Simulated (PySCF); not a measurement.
**C4H8N2 (SMILES C=C(N)C(=C)N): levels of theory compared**

Aim: a comparison of 6 runs (HF/STO-3G, HF/3-21G, HF/6-31+G*, HF/def2-SVP, B3LYP/6-31+G*, PBE/aug-cc-pVDZ) of C4H8N2. 

The calculation is run with PySCF 2.14.0.

### 1 The system as given

C4H8N2 has 14 atoms, charge 0, and is taken as a singlet. As SMILES, `C=C(N)C(=C)N`. The shape is that of a PBE0-D4/def2-TZVP optimisation. This is a higher conformer, about 7 kJ/mol above the lowest found by a separate search.

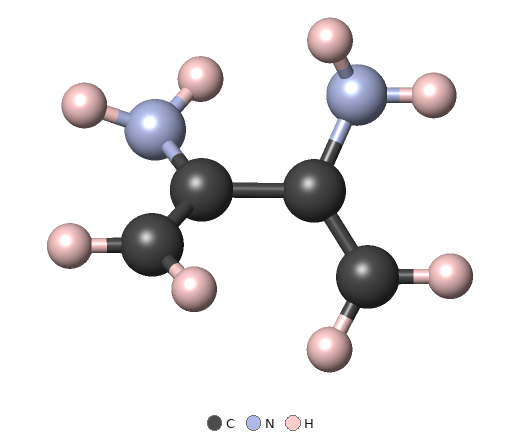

Viewed from a chosen angle; carbon dark grey, nitrogen light blue, hydrogen pink.

### 2 Energy and forces at HF/STO-3G (run 1)

Input file calc.py:

```python
from pyscf import gto

system = gto.M(
    atom='''
C      1.336225     0.855101     3.122017
C      0.736237    -0.453723     1.052011
N      1.438460    -2.969327     0.646475
C     -0.928800     0.590350    -0.946375
C     -0.595264     2.933044    -1.841727
N     -2.813991    -1.039916    -1.720407
H      2.611790     0.093352     4.533453
H      0.503423     2.687191     3.460844
H      2.645050    -3.642825     1.960024
H      2.087580    -3.308721    -1.117584
H      0.939950     4.082942    -1.147820
H     -1.838515     3.723138    -3.264313
H     -2.570783    -2.864636    -1.247786
H     -3.575362    -0.740584    -3.434199
''',
    basis='sto-3g',
    max_memory=1860,
    unit='bohr',
    charge=0,
    verbose=4,
)

mf = system.RHF()
mf.conv_tol = 1e-10
mf.kernel()
if not mf.converged:
    mf = mf.newton().run(mf.mo_coeff, mf.mo_occ)

etot = mf.e_tot
print(f'total energy: {etot:.8f} hartree')
grad = mf.nuc_grad_method().kernel()
dip = mf.dip_moment()
pop, q = mf.mulliken_pop()
```

Command:

```
$ OMP_NUM_THREADS=1 python calc.py
```

Standard output:

```text
PySCF version 2.14.0

[... 68 lines left out ...]
converged SCF energy = -261.649065212967
total energy: -261.64906521 hartree
[... 11 lines left out ...]
Dipole moment(X, Y, Z, Debye):  1.32362, -1.44708, -1.07196
[... 53 lines left out ...]
charge of   13H =      0.18700
```

It took 2.4 s on 1 thread of Intel Xeon Platinum 8488C (Sapphire Rapids), shared host; peak memory 0.12 GiB.

### 3 Energy and forces at HF/3-21G (run 2)

Input file calc.py:

```python
# C=C(N)C(=C)N
import pyscf.grad
from pyscf import gto, scf

mol = gto.M(
    atom='''
C      0.707100     0.452500     1.652100
C      0.389600    -0.240100     0.556700
N      0.761200    -1.571300     0.342100
C     -0.491500     0.312400    -0.500800
C     -0.315000     1.552100    -0.974600
N     -1.489100    -0.550300    -0.910400
H      1.382100     0.049400     2.399000
H      0.266400     1.422000     1.831400
H      1.399700    -1.927700     1.037200
H      1.104700    -1.750900    -0.591400
H      0.497400     2.160600    -0.607400
H     -0.972900     1.970200    -1.727400
H     -1.360400    -1.515900    -0.660300
H     -1.892000    -0.391900    -1.817300
''',
    charge=0,
    verbose=3,
    max_memory=1860,
    basis='3-21g',
)

calc0 = scf.RHF(mol)
calc0.conv_tol = 1e-10
calc0.kernel()
if not calc0.converged:
    calc0 = calc0.newton().run(calc0.mo_coeff, calc0.mo_occ)

e_final = calc0.e_tot
print(f'total energy: {e_final:.8f} hartree')
grad = calc0.Gradients().kernel()
dip = calc0.dip_moment()
pop, q = calc0.mulliken_pop()
```

Command:

```
$ OMP_NUM_THREADS=1 python calc.py
```

Standard output:

```text
converged SCF energy = -263.5033664035
total energy: -263.50336640 hartree
[... 8 lines left out ...]
Dipole moment(X, Y, Z, Debye):  1.57801, -1.74919, -1.24368
[... 85 lines left out ...]
charge of   13H =      0.32194
```

Wall time 2.7 s (1 thread of Intel Xeon Platinum 8488C (Sapphire Rapids), shared host); peak memory 0.14 GiB.

Run 3 isn't shown in full; the table further down has it.

### 4 Energy and forces at HF/def2-SVP (run 4)

Input file input.py:

```python
from pyscf import gto

system = gto.Mole()
system.atom = [
    ('C', (0.707100, 0.452500, 1.652100)),
    ('C', (0.389600, -0.240100, 0.556700)),
    ('N', (0.761200, -1.571300, 0.342100)),
    ('C', (-0.491500, 0.312400, -0.500800)),
    ('C', (-0.315000, 1.552100, -0.974600)),
    ('N', (-1.489100, -0.550300, -0.910400)),
    ('H', (1.382100, 0.049400, 2.399000)),
    ('H', (0.266400, 1.422000, 1.831400)),
    ('H', (1.399700, -1.927700, 1.037200)),
    ('H', (1.104700, -1.750900, -0.591400)),
    ('H', (0.497400, 2.160600, -0.607400)),
    ('H', (-0.972900, 1.970200, -1.727400)),
    ('H', (-1.360400, -1.515900, -0.660300)),
    ('H', (-1.892000, -0.391900, -1.817300)),
]
system.charge = 0
system.spin = 0
system.max_memory = 1860
system.basis = 'def2-svp'
system.verbose = 3
system.build()

calc0 = system.RHF()
calc0.conv_tol = 1e-10
calc0.kernel()
if not calc0.converged:
    calc0 = calc0.newton().run(calc0.mo_coeff, calc0.mo_occ)

energy = calc0.e_tot
print('E = %.10f Eh' % energy)
grad = calc0.nuc_grad_method().kernel()
calc0.analyze()
```

Command:

```
$ OMP_NUM_THREADS=1 python input.py
```

Standard output:

```text
converged SCF energy = -264.790755915046
[... 28 lines left out ...]
MO #19  energy= -0.508992110355805 occ= 2
[... 20 lines left out ...]
MO #40  energy= 0.663954114785816  occ= 0
[... 20 lines left out ...]
MO #61  energy= 1.10624586862367   occ= 0
[... 20 lines left out ...]
MO #82  energy= 1.99948230644896   occ= 0
[... 20 lines left out ...]
MO #103 energy= 2.64452956015816   occ= 0
[... 20 lines left out ...]
MO #124 energy= 3.9107819969092    occ= 0
[... 15 lines left out ...]
Dipole moment(X, Y, Z, Debye):  1.12286, -1.85860, -1.09700
```

It took 16 s on 1 thread of Intel Xeon Platinum 8488C (Sapphire Rapids), shared host; peak memory 0.35 GiB.

Run 5 isn't shown in full; the table further down has it.

### 5 Energy and gradient at PBE/aug-cc-pVDZ (run 6)

Input file calc.py:

```python
# C=C(N)C(=C)N
from pyscf import gto, dft

mol = gto.Mole()
mol.atom = '''
C        0.707100       0.452500       1.652100
C        0.389600      -0.240100       0.556700
N        0.761200      -1.571300       0.342100
C       -0.491500       0.312400      -0.500800
C       -0.315000       1.552100      -0.974600
N       -1.489100      -0.550300      -0.910400
H        1.382100       0.049400       2.399000
H        0.266400       1.422000       1.831400
H        1.399700      -1.927700       1.037200
H        1.104700      -1.750900      -0.591400
H        0.497400       2.160600      -0.607400
H       -0.972900       1.970200      -1.727400
H       -1.360400      -1.515900      -0.660300
H       -1.892000      -0.391900      -1.817300
'''
mol.max_memory = 1860
mol.charge = 0
mol.basis = 'aug-cc-pvdz'
mol.verbose = 4
mol.build()

calc0 = dft.RKS(mol, xc='pbe')
calc0.grids.level = 5
calc0.conv_tol = 1e-10
calc0.kernel()
if not calc0.converged:
    calc0 = calc0.newton().run(calc0.mo_coeff, calc0.mo_occ)

energy = calc0.e_tot
print(f'total energy: {energy:.8f} hartree')
grad = calc0.nuc_grad_method().kernel()
dip = calc0.dip_moment()
pop, q = calc0.mulliken_pop()
```

Command:

```
$ OMP_NUM_THREADS=1 python calc.py
```

Standard output:

```text
PySCF version 2.14.0

[... 89 lines left out ...]
converged SCF energy = -266.403745994607
total energy: -266.40374599 hartree
[... 12 lines left out ...]
Dipole moment(X, Y, Z, Debye):  0.82879, -1.93302, -1.07071
[... 225 lines left out ...]
charge of   13H =     -0.09211
```

Run time: 4.1 min. Hardware: 1 thread of Intel Xeon Platinum 8488C (Sapphire Rapids), shared host; peak memory 1.8 GiB.

### 6 Overview of the runs

| run | level | integration grid | energy (Eh) | dipole moment (D) | HOMO energy (eV) | LUMO energy (eV) | wall time |
| --- | --- | --- | --- | --- | --- | --- | --- |
| 1 | HF/STO-3G | – | -261.649065 | 2.23 | -6.25 | 7.73 | 2.4 s |
| 2 | HF/3-21G | – | -263.503366 | 2.66 | -7.97 | 4.44 | 2.7 s |
| 3 | HF/6-31+G* (spherical functions) | – | -264.983877 | 2.32 | -8.20 | 1.89 | 23 s |
| 4 | HF/def2-SVP | – | -264.790756 | 2.43 | -8.15 | 4.12 | 16 s |
| 5 | B3LYP/6-31+G* (spherical functions) | 5 | -266.707776 | 2.41 | -5.56 | -0.30 | 58 s |
| 6 | PBE/aug-cc-pVDZ | 5 | -266.403746 | 2.36 | -4.74 | -1.06 | 4.1 min |

### 7 Summary of results

| quantity | value |
| --- | --- |
| run 6: total energy | -266.40375 Eh |
| run 6: dipole moment | 2.36 D |
| run 6: HOMO energy | -4.74 eV |
| run 6: LUMO energy | -1.06 eV |
| run 6: HOMO–LUMO gap | 3.69 eV |
| run 6: largest force on an atom | 0.719 eV/Å |

What this shows: The dipole moment (its size) runs from 2.23 D (HF/STO-3G) to 2.66 D (HF/3-21G). The HOMO–LUMO gap runs from 3.69 eV (PBE/aug-cc-pVDZ) to 13.98 eV (HF/STO-3G). The two ends differ in method and basis. Totals of different functionals can't be ranked against each other. In run 1 the basis is minimal, so the values are rough. All runs together took 5.8 min, the longest 4.1 min.
